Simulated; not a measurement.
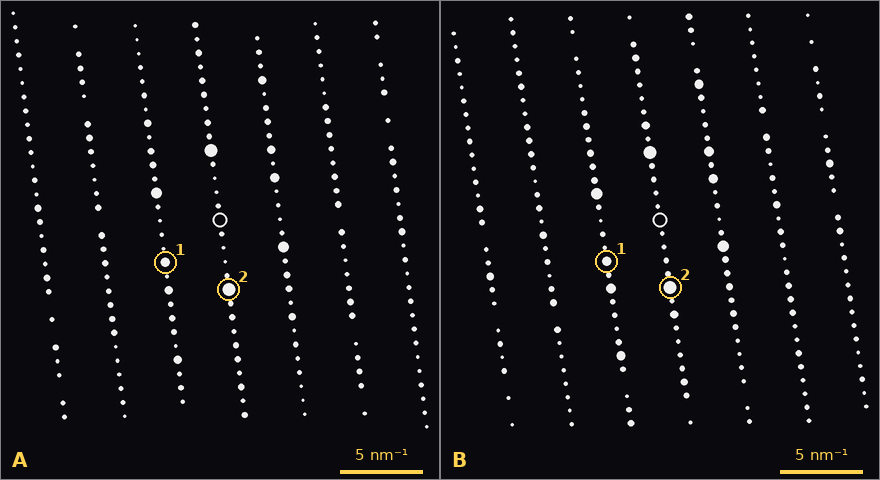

Kinematic electron diffraction patterns (300 kV, B = 0.5 Å², same scale) along [1-10] of the run's own cell, for the start and the end of one relaxation of Sb2AsSe2 with the program, DFT, PAW plane waves, pbe. k mesh 6×6×6. The start is a generated model structure, and the relaxation ends in the nearest stationary point of its symmetry, not necessarily the ground state. Spot 1 is -1 -1 -3 and spot 2 is 0 0 -5 in both.

Start structure:

```
CELL_PARAMETERS angstrom
0.00000 4.07062 0.00000
5.52654 -2.03531 0.00000
-0.04849 2.03531 -11.61513
ATOMIC_POSITIONS crystal
Sb 0.95480 0.73410 0.82450
Sb 0.04520 0.26590 0.17550
Sb 0.81190 0.22590 0.60210
Sb 0.18810 0.77410 0.39790
As 0.39420 0.77280 0.98440
As 0.60580 0.22720 0.01560
Se 0.21140 0.18520 0.76240
Se 0.78860 0.81480 0.23760
Se 0.59370 0.77900 0.59160
Se 0.40630 0.22100 0.40840
```

**Which pattern belongs to the start structure, and which to the relaxed one?**

A is the start: its cell gives d(1) = 2.352 Å, d(2) = 2.323 Å and an angle of 59.4°. B is the relaxed structure, with d(1) = 2.418 Å (+2.8 %), d(2) = 2.388 Å (+2.8 %) and 60.7°.

**Name reflections whose intensity changes strongly on relaxation.**

2 2 7, 1 1 12 fade out of sight; 0 0 7 goes from 4.3 to 16 % of the strongest spot; 2 2 6 goes from 4.2 to 9.1 % of the strongest spot; 1 1 5 goes from 19 to 36 % of the strongest spot.

**Summarise the relaxation behind the change.**

The volume changed by +5.7 % to 27.61 Å³ an atom; with the mean shift removed, the atoms moved by up to 0.18 Å relative to the cell; the space group stayed C2/m (No. 12); the free energy fell by 45 meV an atom. Relaxed cell: a = 4.086 Å, b = 6.017 Å, c = 12.120 Å, α = 91.86°, β = 80.30°, γ = 109.85°.

Cost: the run behind this (10 atoms in its input) took 5.4 min of wall time on 2 threads of Intel Xeon Platinum 8488C (Sapphire Rapids), with a peak memory of 1.5 GiB. Command: `dft run input.yaml --threads 2 --pin off --max-ram 3584MiB --backend cpu --events-out ev --progress --plain --runs-dir out`. The host was shared, so the time is rough. The program was a development build.
